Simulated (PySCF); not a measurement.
**Run report: C$_{12}$H$_{20}$SSi, NMR shielding calculation**

- system: C$_{12}$H$_{20}$SSi
- method: GIAO KT3/6-31G* NMR shielding, non-relativistic, gas phase (PySCF 2.14.0)

The geometry comes from this level: GFN2-xTB. Figures and captions count atoms from 1; the log counts them from 0 in places.

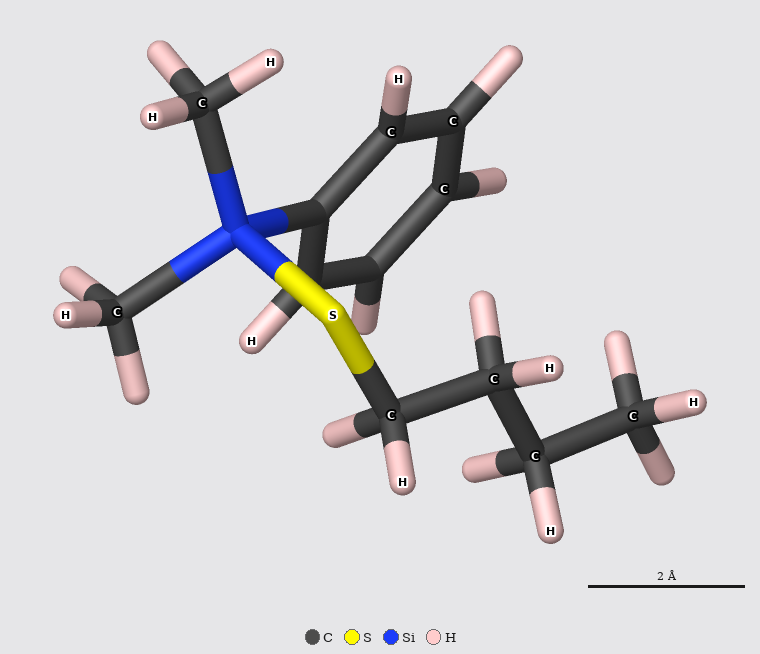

The structure (stick view, seen at a tilt). Bond lengths as drawn: C–C 1.38 to 1.53 Å, C–H 1.08 to 1.09 Å, C–S 1.83 Å, C–Si 1.90 to 1.91 Å and S–Si 2.18 Å.

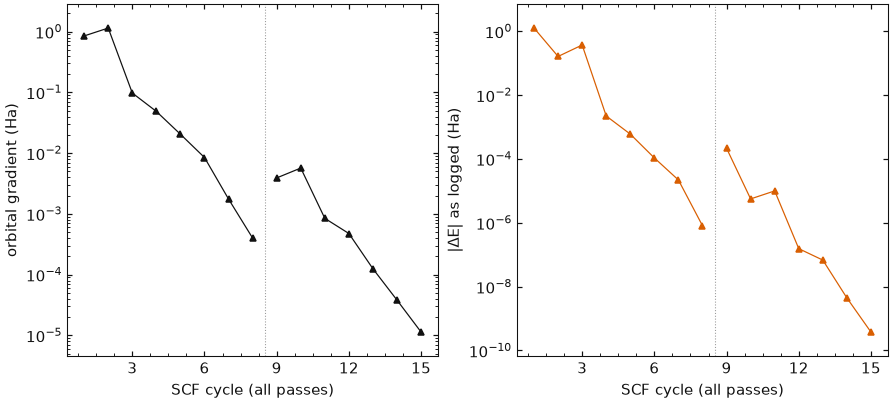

Convergence of the self-consistent field: orbital gradient and size of the energy change against the SCF cycle. The dotted line marks the change from a coarse to the final integration grid. The first 8 cycles use a coarse grid, the final grid takes over at cycle 9, and the field converges after 15 cycles in all.

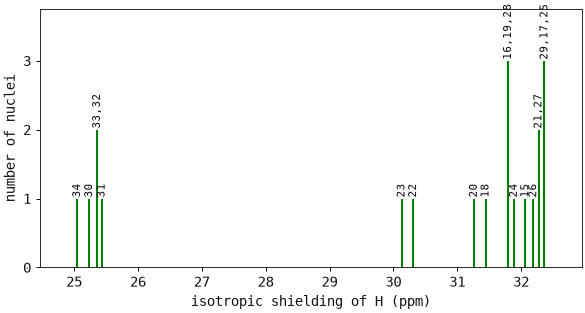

Isotropic shieldings of the hydrogen nuclei in this fixed geometry, labelled by atom number; shielding grows to the right, so chemical shift grows to the left. The least shielded is H34 (25.0 ppm), the most shielded H25 (32.4 ppm).

The input and output of the run follow.

## The input
```
{"job": {"xc": "KT3", "basis": "6-31G*", "kind": "nmr", "pop": false}, "charge": 0, "multiplicity": 1}
C      2.185237     2.231060     2.073527
C      2.504253     1.064991     1.146781
C      1.580671    -0.122729     1.407949
C      1.824648    -1.250347     0.419337
S      0.577000    -2.580686     0.581736
Si    -0.944916    -1.899333    -0.822356
C     -2.509116    -2.893153    -0.416944
C     -0.343712    -2.247566    -2.597815
C     -1.199944    -0.036815    -0.565033
C     -0.548244     0.899579    -1.363404
C     -0.668956     2.255964    -1.120503
C     -1.453072     2.705165    -0.071937
C     -2.119082     1.790023     0.726371
C     -1.989698     0.435186     0.481863
H      2.296081     1.933039     3.113550
H      2.853666     3.067214     1.881666
H      1.161116     2.564859     1.919148
H      3.543659     0.757934     1.283519
H      2.384730     1.387671     0.109444
H      1.730527    -0.497719     2.422209
H      0.544070     0.209394     1.326431
H      1.796433    -0.884290    -0.605834
H      2.788011    -1.726966     0.597512
H     -2.778410    -2.806192     0.630147
H     -3.350381    -2.554154    -1.012077
H     -2.353098    -3.946465    -0.624466
H     -0.317109    -3.316880    -2.785927
H      0.659433    -1.866993    -2.769608
H     -1.001454    -1.796670    -3.334603
H      0.064200     0.563258    -2.187607
H     -0.148035     2.964999    -1.748173
H     -1.544978     3.763922     0.122466
H     -2.735193     2.134316     1.544719
H     -2.501784    -0.272029     1.118079
```

The first line tells a small driver script what to run in PySCF; the rest is the geometry in Å.

Command:
```bash
OMP_NUM_THREADS=1 python <driver script> task.json out
```

## What the program printed
```
coarse grid: 28680 points
cycle   1  E = -1169.9611925147  dE =  1.265e+00  |g| = 8.501e-01  |ddm| = 5.432e+00
cycle   2  E = -1169.7983446040  dE =  1.628e-01  |g| = 1.146e+00  |ddm| = 2.394e+00
cycle   3  E = -1170.1710377313  dE = -3.727e-01  |g| = 9.769e-02  |ddm| = 1.448e+00
cycle   4  E = -1170.1732604649  dE = -2.223e-03  |g| = 4.863e-02  |ddm| = 2.186e-01
cycle   5  E = -1170.1738613748  dE = -6.009e-04  |g| = 2.049e-02  |ddm| = 8.076e-02
cycle   6  E = -1170.1739690676  dE = -1.077e-04  |g| = 8.480e-03  |ddm| = 3.421e-02
cycle   7  E = -1170.1739910311  dE = -2.196e-05  |g| = 1.755e-03  |ddm| = 1.156e-02
cycle   8  E = -1170.1739918418  dE = -8.107e-07  |g| = 4.001e-04  |ddm| = 2.347e-03
final grid: 265608 points
cycle   9  E = -1169.9040034140  dE = -2.165e-04  |g| = 3.913e-03  |ddm| = 8.022e-02
cycle  10  E = -1169.9039978077  dE =  5.606e-06  |g| = 5.690e-03  |ddm| = 1.376e-02
cycle  11  E = -1169.9040077961  dE = -9.988e-06  |g| = 8.452e-04  |ddm| = 8.991e-03
cycle  12  E = -1169.9040079510  dE = -1.550e-07  |g| = 4.759e-04  |ddm| = 1.679e-03
cycle  13  E = -1169.9040080189  dE = -6.789e-08  |g| = 1.249e-04  |ddm| = 7.141e-04
cycle  14  E = -1169.9040080234  dE = -4.429e-09  |g| = 3.811e-05  |ddm| = 1.891e-04
cycle  15  E = -1169.9040080237  dE = -3.770e-10  |g| = 1.136e-05  |ddm| = 5.526e-05
converged SCF energy = -1169.9040080237

GIAO shielding tensors (ppm)
atom      isotropic    diamagn.    paramagn.     s11        s22        s33       span
  0 C      176.523     249.534     -73.011    166.319    170.879    192.369     26.050
  1 C      166.593     248.324     -81.731    157.268    163.008    179.502     22.235
  2 C      155.256     252.027     -96.771    132.846    149.238    183.684     50.838
  3 C      161.803     255.171     -93.369    140.670    162.644    182.093     41.423
  4 S      629.909    1061.467    -431.558    527.090    602.296    760.340    233.250
  5 Si     383.078     883.347    -500.269    359.911    387.079    402.244     42.332
  6 C      193.605     251.940     -58.335    189.000    191.271    200.543     11.544
  7 C      192.900     253.210     -60.310    182.583    196.035    200.082     17.499
  8 C       72.677     260.837    -188.160      1.313     25.312    191.408    190.095
  9 C       76.307     262.846    -186.539    -19.129     67.783    180.266    199.395
 10 C       82.044     258.702    -176.658     -6.484     70.099    182.517    189.000
 11 C       79.882     256.963    -177.080     -7.629     64.717    182.559    190.188
 12 C       81.451     257.531    -176.080     -7.364     69.378    182.340    189.704
 13 C       74.898     261.583    -186.685    -18.867     62.173    181.387    200.255
 14 H       32.067      31.435       0.632     28.322     29.703     38.176      9.854
 15 H       31.788      30.355       1.433     27.806     28.692     38.866     11.060
 16 H       32.368      33.047      -0.678     26.697     33.054     37.353     10.656
 17 H       31.444      33.055      -1.611     26.282     30.872     37.179     10.897
 18 H       31.789      35.026      -3.237     28.941     32.473     33.955      5.014
 19 H       31.262      35.949      -4.687     27.124     31.416     35.246      8.122
 20 H       32.270      38.155      -5.885     25.419     31.202     40.189     14.770
 21 H       30.309      37.646      -7.337     26.315     31.000     33.612      7.297
 22 H       30.129      33.856      -3.727     23.563     29.735     37.089     13.526
 23 H       31.888      31.569       0.319     27.136     30.382     38.146     11.010
 24 H       32.384      29.707       2.677     28.551     29.559     39.042     10.491
 25 H       32.191      29.080       3.111     27.521     30.162     38.890     11.369
 26 H       32.275      29.920       2.356     27.991     29.923     38.912     10.922
 27 H       31.810      33.363      -1.553     27.441     31.001     36.987      9.547
 28 H       32.347      30.977       1.370     28.283     29.672     39.087     10.804
 29 H       25.236      36.947     -11.712     21.099     24.051     30.556      9.457
 30 H       25.433      31.220      -5.787     22.332     25.944     28.022      5.690
 31 H       25.371      28.484      -3.112     22.396     26.505     27.213      4.817
 32 H       25.350      29.661      -4.312     21.851     26.254     27.944      6.093
 33 H       25.048      34.724      -9.676     20.379     23.989     30.776     10.397
```

## Key numbers

- outcome: converged
- total energy: −1169.904008 hartree
- HOMO: −5.07 eV
- LUMO: −1.22 eV
- dipole moment: 2.17 D
- isotropic shielding, C: 72.7 to 193.6 ppm
- isotropic shielding, S: 629.9 ppm
- isotropic shielding, Si: 383.1 ppm
- isotropic shielding, H: 25.0 to 32.4 ppm
- hardware: 1 CPU thread, shared host
- wall time: 3.4 min
- peak memory: 1.2 GiB

Hardware used: one thread of Intel Xeon Platinum 8488C. The machine was shared with other jobs.
